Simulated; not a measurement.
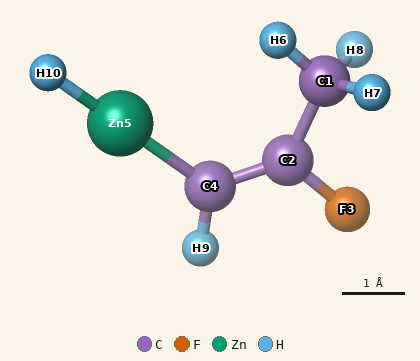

**Figure 1.** The input geometry of run A (ball-and-stick view, seen at a tilt; atoms are numbered from 1 in the order of the input). Sticks mark near contacts.

## Two runs on C₃H₅FZn

System: C₃H₅FZn.
Method of run A: RKS PBE-D4/def2-TZVPP.

The geometry comes from this level: PBE0-D4/def2-TZVP. Text and figures count atoms from 1; the logs count them from 0 in places.

## Input file, run A
```yaml
crystal:
  periodic: [false, false, false]
  atoms:
    - {symbol: C, position_ang: [0.641557, -0.724207, 0.962499]}
    - {symbol: C, position_ang: [-0.412753, -0.730426, -0.082743]}
    - {symbol: F, position_ang: [-1.015870, -1.944519, -0.119951]}
    - {symbol: C, position_ang: [-0.801426, 0.228674, -0.913253]}
    - {symbol: Zn, position_ang: [-0.035621, 1.983533, -0.963599]}
    - {symbol: H, position_ang: [1.145008, 0.241153, 1.013655]}
    - {symbol: H, position_ang: [0.206701, -0.945919, 1.941034]}
    - {symbol: H, position_ang: [1.385823, -1.497983, 0.754891]}
    - {symbol: H, position_ang: [-1.609455, -0.053329, -1.585838]}
    - {symbol: H, position_ang: [0.579038, 3.391923, -1.003595]}
basis:
  gaussian: {orbitals: def2-TZVPP}
hamiltonian: {xc: pbe, dispersion: d4}
output: {forces: true, orbitals: {seedname: orbitals}}
```

Launched with:
```bash
dft run in.yaml --threads 4 --pin off --events-out ev --progress --plain --max-ram 10444MiB
```

Hardware: 4 threads of Arm Neoverse V1, 23 GiB of memory available, shared host.

## Output (run A)
```
Functional definition: PBE
  parameter kappa = 0.804
  parameter beta = 0.06672455060314922
  exchange = pbe_x(kappa = kappa, mu = beta*pi^2/3)
  correlation = pbe_c(beta = beta)
1490 factors; their error is unknown
mean field evaluation 1: about -54299.2087 eV, gradient 1.0e2 eV
mean field evaluation 2: about -54209.9032 eV, gradient 2.3e2 eV
mean field evaluation 4: about -54314.5583 eV, gradient 2.9e1 eV
mean field evaluation 8: about -54316.6112 eV, gradient 5.1e-1 eV
mean field evaluation 16: about -54316.5840 eV, gradient 1.1e-3 eV
mean field -54316.58404554 eV, -1996.0976465704 hartree, gradient 1.8e-5 eV, S^2 0.000000; 0 other end points of the search recorded, 0 dependent functions left out
the calculation of the forces begins
reference -54316.58409271 eV, -1996.0976483041 hartree; 31, 31 occupied and 227, 227 virtual orbitals, 1490 factors
Total energy: -54316.77604347 eV, -1996.1047023644 hartree
Atom 0 at     0.641557    -0.724207     0.962499 Å, force     0.012115     0.025345     0.000319 eV/Å
Atom 1 at    -0.412753    -0.730426    -0.082743 Å, force     0.352536     0.134899     0.287876 eV/Å
Atom 2 at    -1.015870    -1.944519    -0.119951 Å, force    -0.336929    -0.655272    -0.031392 eV/Å
Atom 3 at    -0.801426     0.228674    -0.913253 Å, force    -0.067136     0.485732    -0.291603 eV/Å
Atom 4 at    -0.035621     1.983533    -0.963599 Å, force     0.024463     0.069538    -0.007923 eV/Å
Atom 5 at     1.145008     0.241153     1.013655 Å, force     0.110002     0.194107     0.019433 eV/Å
Atom 6 at     0.206701    -0.945919     1.941034 Å, force    -0.070039    -0.047651     0.206957 eV/Å
Atom 7 at     1.385823    -1.497983     0.754891 Å, force     0.159591    -0.154851    -0.024023 eV/Å
Atom 8 at    -1.609455    -0.053329    -1.585838 Å, force    -0.164224    -0.005998    -0.160388 eV/Å
Atom 9 at     0.579038     3.391923    -1.003595 Å, force    -0.020379    -0.045849     0.000744 eV/Å
Dipole moment:     0.143529     0.088989     0.101490 e Å
```

For run B the input was changed thus:
```diff
-hamiltonian: {xc: pbe, dispersion: d4}
+hamiltonian: {xc: {name: wB97M-V}}
```

Predict how the results change.

The total energies belong to different models, so their difference says nothing on which is more stable or more accurate. The largest force goes from 0.737 to 0.370 eV/Å. The HOMO goes from −6.08 to −9.44 eV. The LUMO goes from −1.56 to 0.72 eV. The dipole moment goes from 0.95 to 1.09 D. On the same kind of shared host run B took about 4.7 times as long.

## Output (run B)
```
Functional definition: wB97M-V
  parameter omega = 0.3/bohr
  parameter cx = 0.15
  parameter cx01 = 1.007
  parameter cx10 = 0.259
  parameter css00 = 0.443
  parameter css04 = -1.437
  parameter css10 = -4.535
  parameter css20 = -3.390
  parameter css43 = 4.278
  parameter cos00 = 1.000
  parameter cos10 = 1.358
  parameter cos20 = 2.924
  parameter cos21 = -8.812
  parameter cos60 = -1.390
  parameter cos61 = 9.142
  parameter b = 6.0
  parameter c = 0.01
  gx(w, u) = 1 - cx + cx01*u + cx10*w
  gss(w, u) = css00 + css04*u^4 + css10*w + css20*w^2 + css43*w^4*u^3
  gos(w, u) = cos00 + cos10*w + (cos20 + cos21*u)*w^2 + (cos60 + cos61*u)*w^6
  exchange = spin_sum(e_x_unif_sr(omega)*gx(b97_w, b97_u_x)) + cx*exact_x_sr(omega) + exact_x_lr(omega)
  correlation = spin_sum(e_c_pw_mod_same_spin*gss(b97_w, b97_u_same))
      + integral(e_c_pw_mod_opposite_spin*gos(b97_w_opposite, b97_u_opposite)) + vv10(b, c)
1527 factors; their error is unknown
316 factors; integrals over basis functions are off by at most 1.5e-5 eV
mean field evaluation 1: about -54320.1699 eV, gradient 5.6e1 eV
mean field evaluation 2: about -54321.4228 eV, gradient 6.4e1 eV
mean field evaluation 4: about -54325.7666 eV, gradient 2.3e0 eV
mean field evaluation 8: about -54325.7881 eV, gradient 8.1e-2 eV
mean field evaluation 16: about -54325.8281 eV, gradient 6.3e-4 eV
mean field -54325.82809961 eV, -1996.4373592917 hartree, gradient 3.6e-5 eV, S^2 0.000000; 0 other end points of the search recorded, 0 dependent functions left out
the calculation of the forces begins
reference -54325.82815443 eV, -1996.4373613065 hartree; 31, 31 occupied and 227, 227 virtual orbitals, 1527 factors
Total energy: -54325.82815443 eV, -1996.4373613065 hartree
Atom 0 at     0.641557    -0.724207     0.962499 Å, force     0.195429    -0.031579     0.209130 eV/Å
Atom 1 at    -0.412753    -0.730426    -0.082743 Å, force    -0.056062     0.307349    -0.198108 eV/Å
Atom 2 at    -1.015870    -1.944519    -0.119951 Å, force    -0.109421    -0.230137    -0.002157 eV/Å
Atom 3 at    -0.801426     0.228674    -0.913253 Å, force    -0.038181    -0.093126     0.005235 eV/Å
Atom 4 at    -0.035621     1.983533    -0.963599 Å, force     0.081505     0.163513     0.005349 eV/Å
Atom 5 at     1.145008     0.241153     1.013655 Å, force    -0.034117    -0.062800    -0.004322 eV/Å
Atom 6 at     0.206701    -0.945919     1.941034 Å, force     0.029114     0.024216    -0.089347 eV/Å
Atom 7 at     1.385823    -1.497983     0.754891 Å, force    -0.067138     0.069621     0.007485 eV/Å
Atom 8 at    -1.609455    -0.053329    -1.585838 Å, force     0.054274    -0.017915     0.062311 eV/Å
Atom 9 at     0.579038     3.391923    -1.003595 Å, force    -0.055403    -0.129142     0.004422 eV/Å
Dipole moment:     0.155825     0.136952     0.091492 e Å
```

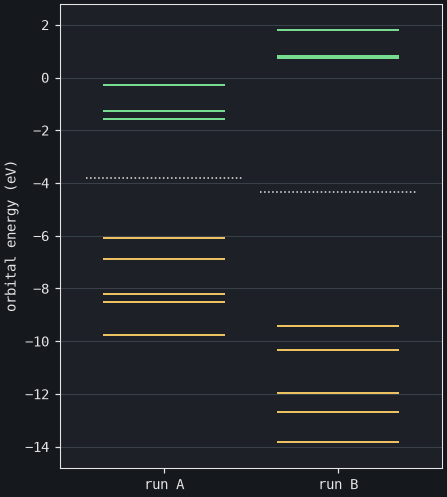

**Figure 2.** The five highest filled and three lowest empty orbital energies of the two runs; the dotted lines part filled from empty levels. The HOMO–LUMO gap is 4.53 eV in run A and 10.16 eV in run B.

## The two runs side by side

| quantity | run A | run B |
| --- | --- | --- |
| outcome | converged | converged |
| total energy (hartree) | −1996.104702 | −1996.437361 |
| HOMO (eV) | −6.08 | −9.44 |
| LUMO (eV) | −1.56 | 0.72 |
| dipole moment (D) | 0.95 | 1.09 |
| largest force (eV/Å) | 0.737 | 0.370 |
| basis functions | 258 | 258 |
| wall time (shared host) | 3.1 s | 15 s |
